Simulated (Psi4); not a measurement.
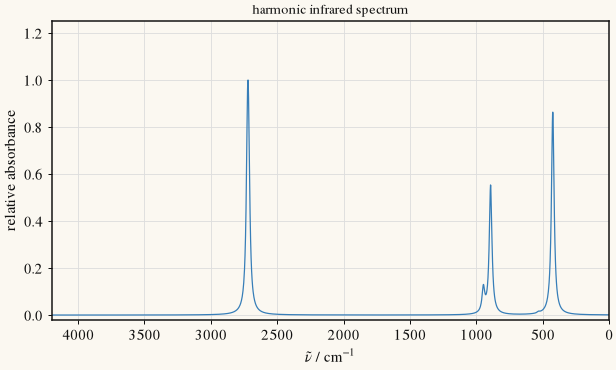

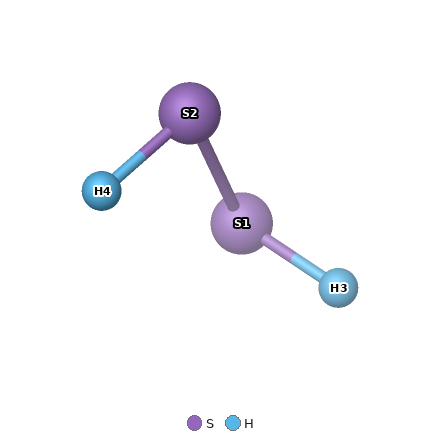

Infrared spectrum of H₂S₂, SMILES SS. Unscaled harmonic wavenumbers and double-harmonic intensities, M06-2X/6-31G(d) in Psi4, at a geometry relaxed at this level, isolated molecule. Lorentzian lines of 24 cm⁻¹ full width. Close modes add up in the curve.

Which lines are the most intense?

425.0 cm⁻¹ (20.1 km/mol), 2723.1 cm⁻¹ (15.6 km/mol) and 893.1 cm⁻¹ (12.7 km/mol).

List the modes.

```csv
cm⁻¹,km/mol
425.0,20.1
532.3,0.1
893.1,12.7
947.5,2.4
2715.3,9.8
2723.1,15.6
```

Known limits of this run: double-zeta basis.

Time and hardware: the Psi4 run behind this (4 atoms in its input) took 65 s of wall time on one thread of AMD EPYC 7B13 (Zen 3). The command was `psi4 -n 1 input.in input.out`. The host was shared, so the time is rough.
